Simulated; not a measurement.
## Geometry relaxation, with input and output: MgO2 (part 1 of 2)

MgO2 (I4/mcm, 6 atoms in the cell), computed with DFT r2SCAN, scalar-relativistic, plane waves, PAW, no spin polarisation.

The structure was built on a prototype by a generator; it need not be a known phase.

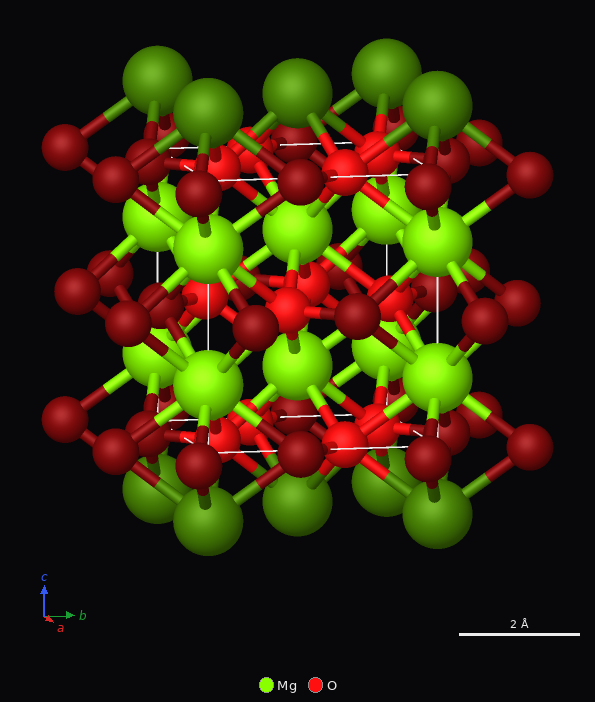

**Figure 1.** The input geometry (ball-and-stick view of the cell 2 times as large as that of the calculation, set on its symmetry axes, seen slightly off an axis; neighbours outside the cell are drawn fainter).

### Input file
```yaml
crystal:
  lattice:
    - [-1.9642248951, 1.9642248951, 2.29938978]
    - [1.9642248951, -1.9642248951, 2.29938978]
    - [1.9642248951, 1.9642248951, -2.29938978]
  atoms:
    - { symbol: Mg, position: [0.25, 0.25, 0.0] }
    - { symbol: Mg, position: [0.75, 0.75, 0.0] }
    - { symbol: O, position: [0.1240823359, 0.6240823359, 0.7481646719] }
    - { symbol: O, position: [0.6240823359, 0.8759176641, 0.5] }
    - { symbol: O, position: [0.8759176641, 0.3759176641, 0.2518353282] }
    - { symbol: O, position: [0.3759176641, 0.1240823359, 0.5] }
basis:
  ecutwfc: 500
kpoints:
  mp_grid: { grid: [8, 8, 8] }
hamiltonian:
  xc: r2scan
scf:
  occupations: { method: fixed }
output:
  forces: true
  stress: true
  eigenvalues: true
relax:
  adjacent_minimum: "off"
  f_tol: 0.002
  max_steps: 60
  cell: { stress_tol: 0.065, p_target: 130.0 }
```

Hardware: 2 threads of Arm Neoverse V1, 24 GiB of memory available, shared host.

Launched with:
```bash
dft run input.yaml --threads 2 --pin off --max-ram 5120MiB --backend cpu --events-out ev --progress --plain --runs-dir out
```

### Log
```
Engine: dft, aarch64-unknown-linux-gnu
Pseudopotentials: kind: paw
Pseudopotential: Mg, paw, valence charge 10, recommended cutoff 500 eV (meta_gga), Mg.paw
Pseudopotential: O, paw, valence charge 6, recommended cutoff 500 eV (meta_gga), O.paw
Functional definition: r2SCAN
  parameter k0 = 0.174
  parameter k1 = 0.065
  parameter a1 = 4.9479
  exchange = r2scan_x(k0 = k0, k1 = k1, a1 = a1)
  correlation = r2scan_c
Crystal: 6 atoms, lattice volume = 35.486 Å³
Basis set: ecut = 500 eV, 881 PW (Γ), exchange–correlation on 108×108×108 points (64 copies of the dense FFT grid, shifted against one another)
Bands: 28, of which v1, the nominal top of the filled ones, is band 22 counted from 1 (21 counted from 0)
Symmetry: 16 space group operations
Space group: I4/mcm (ITA 140), of the structure as read, at distance tolerance 3.3e-5 Å
k-points: 59 of 512
Non-local potential: Mg, projectors of the file, l = 0: 3, l = 1: 2, l = 2: 1
Non-local potential: O, projectors of the file, l = 0: 2, l = 1: 2, l = 2: 1
PAW form: soft (Blöchl's): semilocal exchange-correlation on the pseudo side does not see the compensation charge
PAW frozen core: Mg, regenerated for the run's functional (the file was generated under x = pbe(κ = 0.804, μ = 0.2195149727645171), c = pbe(β = 0.06672455060314922))
PAW frozen core: O, regenerated for the run's functional (the file was generated under x = pbe(κ = 0.804, μ = 0.2195149727645171), c = pbe(β = 0.06672455060314922))
PAW one-centre angular grid: Mg, 302 points (default); XC on 224 Gauss nodes
PAW one-centre angular grid: O, 302 points (default); XC on 160 Gauss nodes
Initial density: superposition of atomic densities (neutral atoms: chi_scale 0, normalization atom), corrected by the library's trained network
Initial wavefunctions: pseudopotential atomic-orbital guess
Functional: x = r2scan, c = r2scan; τ floored in thin density (d = 2e-4 eV/Å³)
SCF iter   1: F=—  HF=-6121.575147 eV  |F-HF|=—  |Δ(HF+E_count)|=         —  Δρ=1.48e-2  dr2=2.55e-2  dr2_τ=5.78e-1  ethr=1.77e-3  ⟨swp⟩=4.8  Hψ=6658  notcnv=0  defer=236
preconditioner: auto → none  [insulator: Δε(μ)=4.775 eV  Ē_g=21.546 eV  n_scr=14 (ndim 8)  ℏωp=33.0 eV  f_vac=0.000  ε∞_Penn≈3.3]
SCF iter   2: F=—  HF=-6121.924220 eV  |F-HF|=—  |Δ(HF+E_count)|=   3.49e-1  Δρ=6.97e-3  dr2=8.36e-3  dr2_τ=9.05e-4  ethr=5.79e-5  ⟨swp⟩=2.7  Hψ=3583  notcnv=0  defer=236
SCF iter   3: F=—  HF=-6121.926089 eV  |F-HF|=—  |Δ(HF+E_count)|=   1.87e-3  Δρ=3.06e-3  dr2=9.27e-4  dr2_τ=2.69e-4  ethr=1.90e-5  ⟨swp⟩=2.3  Hψ=2396  notcnv=0  defer=236
SCF iter   4: F=—  HF=-6121.926520 eV  |F-HF|=—  |Δ(HF+E_count)|=   4.31e-4  Δρ=3.99e-4  dr2=1.55e-5  dr2_τ=5.29e-6  ethr=2.11e-6  ⟨swp⟩=2.0  Hψ=2276  notcnv=0  defer=236
SCF iter   5: F=—  HF=-6121.926535 eV  |F-HF|=—  |Δ(HF+E_count)|=   1.42e-5  Δρ=6.61e-5  dr2=4.65e-7  dr2_τ=9.84e-8  ethr=3.51e-8  ⟨swp⟩=2.0  Hψ=2546  notcnv=0  defer=142
SCF iter   6: F=-6121.926535 eV  HF=-6121.926535 eV  |F-HF|=6.35e-9  |Δ(HF+E_count)|=   5.80e-7  Δρ=1.12e-5  dr2=2.49e-8  dr2_τ=3.98e-9  ethr=2.27e-10  ⟨swp⟩=10.2  Hψ=8717  notcnv=0
SCF 1 converged in 6 iterations: F = -6121.926535 eV  dr2 = 2.49e-8
  greatest PAW one-centre occupation: 1.000 electrons in one spin orbital (limit 2), on the Mg atom at site 1 (counted from 0), in its partial waves of l = 0
relax step   1: F+E_penalty+E_count = -6121.92653521 eV  Δ(F+E_penalty+E_count) = +0.000e0 eV  max|allowed force component| = 8.281e-3 eV/Å  Δτ_max = 0.0000 Å  P = +129.608 GPa  Ω = 35.486 Å³  (6 SCF iters, dr2 threshold 1.00e-7 eV, accepted)
Crystal: 6 atoms, lattice volume = 35.474 Å³
Initial density: handed on by an earlier stage of this run
Initial wavefunctions: those handed on with the density
iter 1 solved again at ethr=3.19e-9 eV; its pass at ethr=3.10e-3 eV (dr2=1.40e-6 eV) is discarded
SCF iter   1: F=—  HF=-6121.916665 eV  |F-HF|=—  |Δ(HF+E_count)|=         —  Δρ=8.69e-5  dr2=1.17e-6  dr2_τ=4.27e-6  ethr=3.19e-9  ⟨swp⟩=2.0  Hψ=6841  notcnv=0  defer=43
preconditioner: auto → none  [insulator: Δε(μ)=4.917 eV  Ē_g=21.559 eV  n_scr=14 (ndim 8)  ℏωp=33.0 eV  f_vac=0.000  ε∞_Penn≈3.3]
SCF iter   2: F=-6121.916667 eV  HF=-6121.916667 eV  |F-HF|=9.53e-9  |Δ(HF+E_count)|=   2.55e-6  Δρ=3.66e-5  dr2=1.71e-7  dr2_τ=1.81e-8  ethr=1.22e-9  ⟨swp⟩=5.0  Hψ=7506  notcnv=0
SCF 2 converged in 2 iterations: F = -6121.916667 eV  dr2 = 1.71e-7
relax step   2: F+E_penalty+E_count = -6121.91666709 eV  Δ(F+E_penalty+E_count) = +9.868e-3 eV  max|allowed force component| = 4.827e-3 eV/Å  Δτ_max = 0.0001 Å  P = +129.814 GPa  Ω = 35.474 Å³  energy of the carried Pulay correction = +2.092e-5 eV  (2 SCF iters, dr2 threshold 5.35e-7 eV, accepted)
Crystal: 6 atoms, lattice volume = 35.462 Å³
iter 1 solved again at ethr=4.99e-9 eV; its pass at ethr=3.10e-3 eV (dr2=2.20e-6 eV) is discarded
SCF iter   1: F=—  HF=-6121.907328 eV  |F-HF|=—  |Δ(HF+E_count)|=         —  Δρ=1.20e-4  dr2=1.93e-6  dr2_τ=4.35e-6  ethr=4.99e-9  ⟨swp⟩=2.0  Hψ=6804  notcnv=0  defer=53
preconditioner: auto → none  [insulator: Δε(μ)=4.917 eV  Ē_g=21.563 eV  n_scr=14 (ndim 8)  ℏωp=33.0 eV  f_vac=0.000  ε∞_Penn≈3.3]
SCF iter   2: F=—  HF=-6121.907330 eV  |F-HF|=—  |Δ(HF+E_count)|=   2.55e-6  Δρ=5.23e-5  dr2=2.98e-7  dr2_τ=3.29e-8  ethr=4.38e-9  ⟨swp⟩=2.0  Hψ=2225  notcnv=0  defer=53
SCF iter   3: F=-6121.907330 eV  HF=-6121.907330 eV  |F-HF|=8.61e-9  |Δ(HF+E_count)|=   9.51e-8  Δρ=1.34e-5  dr2=2.32e-8  dr2_τ=4.84e-9  ethr=3.32e-10  ⟨swp⟩=6.2  Hψ=6849  notcnv=0
SCF 3 converged in 3 iterations: F = -6121.907330 eV  dr2 = 2.32e-8
relax step   3: F+E_penalty+E_count = -6121.90733039 eV  Δ(F+E_penalty+E_count) = +9.337e-3 eV  max|allowed force component| = 7.992e-4 eV/Å  Δτ_max = 0.0001 Å  P = +130.006 GPa  Ω = 35.462 Å³  energy of the carried Pulay correction = +4.069e-5 eV  (3 SCF iters, dr2 threshold 1.46e-7 eV, accepted)
Initial wavefunctions: pseudopotential atomic-orbital guess (no wavefunctions were taken with the density)
iter 1 solved again at ethr=2.53e-8 eV; its pass at ethr=3.10e-3 eV (dr2=1.11e-5 eV) is discarded
SCF iter   1: F=—  HF=-6121.907273 eV  |F-HF|=—  |Δ(HF+E_count)|=         —  Δρ=1.31e-5  dr2=2.16e-8  dr2_τ=1.05e-8  ethr=2.53e-8  ⟨swp⟩=3.7  Hψ=11171  notcnv=0  defer=236
preconditioner: auto → none  [insulator: Δε(μ)=4.916 eV  Ē_g=21.564 eV  n_scr=14 (ndim 8)  ℏωp=33.0 eV  f_vac=0.000  ε∞_Penn≈3.3]
SCF iter   2: F=—  HF=-6121.907271 eV  |F-HF|=—  |Δ(HF+E_count)|=   1.84e-6  Δρ=4.98e-6  dr2=1.86e-9  dr2_τ=9.12e-10  ethr=4.90e-11  ⟨swp⟩=2.2  Hψ=2853  notcnv=0  defer=234
SCF iter   3: F=—  HF=-6121.907271 eV  |F-HF|=—  |Δ(HF+E_count)|=   1.89e-9  Δρ=2.01e-6  dr2=2.94e-10  dr2_τ=1.20e-10  ethr=4.22e-12  ⟨swp⟩=1.7  Hψ=2133  notcnv=0  defer=234
SCF iter   4: F=-6121.907271 eV  HF=-6121.907271 eV  |F-HF|=1.82e-12  |Δ(HF+E_count)|=  3.99e-10  Δρ=8.33e-8  dr2=1.35e-12  dr2_τ=2.37e-13  ethr=1.00e-12  ⟨swp⟩=9.7  Hψ=7667  notcnv=0
SCF 4 converged in 4 iterations: F = -6121.907271 eV  dr2 = 1.35e-12
relax step   4: F+E_penalty+E_count = -6121.90727076 eV  Δ(F+E_penalty+E_count) = +5.964e-5 eV  max|allowed force component| = 7.320e-4 eV/Å  Δτ_max = 0.0000 Å  P = +130.006 GPa  Ω = 35.462 Å³  stress off target by 7.77e-2 GPa  SCF on the basis re-selected at this cell (its energy is not comparable with the rows above)  (4 SCF iters)
basis re-selected at this cell: Δ(F+E_penalty+E_count) = +5.964e-5 eV, ΔP = +0.001 GPa vs the last step (what re-selecting the basis moved, of the pressure what is left beyond the Pulay correction that the steps carried, after the strain that the cell walked since its last selection, with what the two solves' SCF thresholds leave and, on support functions, any second-order correction that the steps lacked; it is no measure of the basis error at this ecutwfc). This SCF's stress stands 7.77e-2 GPa from its target on what of the cell is left free (relax.cell.stress_tol is 6.50e-2 GPa) and its largest allowed force component is 7.32e-4 eV/Å (relax.f_tol is 2.00e-3 eV/Å): not within both, so this SCF does not close the relaxation
iter 1 solved again at ethr=2.01e-10 eV; its pass at ethr=3.10e-3 eV (dr2=8.85e-8 eV) is discarded
SCF iter   1: F=—  HF=-6121.906860 eV  |F-HF|=—  |Δ(HF+E_count)|=         —  Δρ=3.28e-5  dr2=7.33e-8  dr2_τ=4.83e-7  ethr=2.01e-10  ⟨swp⟩=2.8  Hψ=7086  notcnv=0  defer=3
SCF iter   2: F=-6121.906860 eV  HF=-6121.906860 eV  |F-HF|=1.24e-8  |Δ(HF+E_count)|=   2.85e-7  Δρ=1.61e-5  dr2=1.49e-8  dr2_τ=2.49e-9  ethr=3.43e-11  ⟨swp⟩=5.1  Hψ=7845  notcnv=0
SCF 5 converged in 2 iterations: F = -6121.906860 eV  dr2 = 1.49e-8
relax step   5: F+E_penalty+E_count = -6121.90685992 eV  Δ(F+E_penalty+E_count) = +4.108e-4 eV  max|allowed force component| = 9.048e-4 eV/Å  Δτ_max = 0.0000 Å  P = +130.003 GPa  Ω = 35.462 Å³  energy of the carried Pulay correction = -1.669e-6 eV  (2 SCF iters, dr2 threshold 1.51e-8 eV, accepted)
iter 1 solved again at ethr=2.60e-8 eV; its pass at ethr=3.10e-3 eV (dr2=1.15e-5 eV) is discarded
SCF iter   1: F=—  HF=-6121.906858 eV  |F-HF|=—  |Δ(HF+E_count)|=         —  Δρ=1.61e-5  dr2=1.49e-8  dr2_τ=2.51e-9  ethr=2.60e-8  ⟨swp⟩=3.7  Hψ=11159  notcnv=0  defer=236
preconditioner: auto → none  [insulator: Δε(μ)=4.917 eV  Ē_g=21.564 eV  n_scr=14 (ndim 8)  ℏωp=33.0 eV  f_vac=0.000  ε∞_Penn≈3.3]
SCF iter   2: F=—  HF=-6121.906858 eV  |F-HF|=—  |Δ(HF+E_count)|=   4.95e-8  Δρ=7.87e-6  dr2=3.42e-9  dr2_τ=6.60e-10  ethr=3.39e-11  ⟨swp⟩=2.4  Hψ=2888  notcnv=0  defer=234
SCF iter   3: F=-6121.906858 eV  HF=-6121.906858 eV  |F-HF|=1.36e-11  |Δ(HF+E_count)|=   4.17e-9  Δρ=6.08e-7  dr2=5.75e-11  dr2_τ=1.33e-11  ethr=1.00e-12  ⟨swp⟩=8.7  Hψ=9289  notcnv=0
SCF 6 converged in 3 iterations: F = -6121.906858 eV  dr2 = 5.75e-11
relax step   6: F+E_penalty+E_count = -6121.90685800 eV  Δ(F+E_penalty+E_count) = +1.930e-6 eV  max|allowed force component| = 9.005e-4 eV/Å  Δτ_max = 0.0000 Å  P = +130.003 GPa  Ω = 35.462 Å³  stress off target by 3.50e-3 GPa  SCF on the basis re-selected at this cell (its energy is not comparable with the rows above)  (3 SCF iters)
```

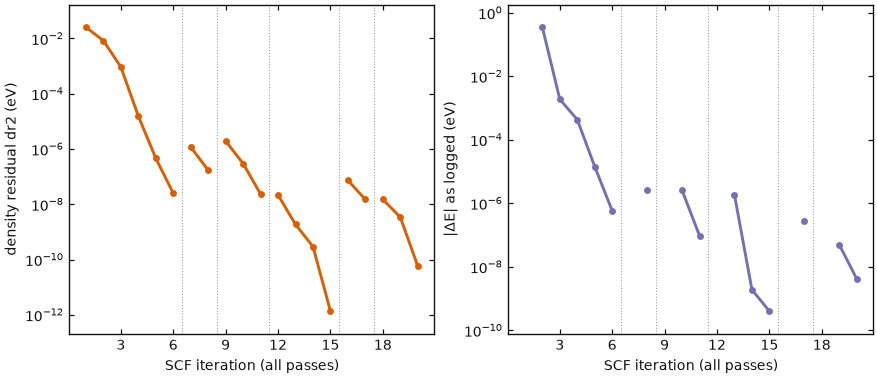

**Figure 2.** Convergence of the self-consistent field: density residual dr2 and size of the energy change against the SCF iteration. The dotted lines part the SCF passes of the relaxation: geometry steps, rejected trials and re-solves on a re-selected basis. The 6 passes take 2 to 6 iterations each, 20 in all.

Time and hardware: the r2SCAN cell relaxation behind this (6 atoms in its input) took 21 s on 2 threads of Arm Neoverse V1. The machine was shared with other jobs. The program was a development build.
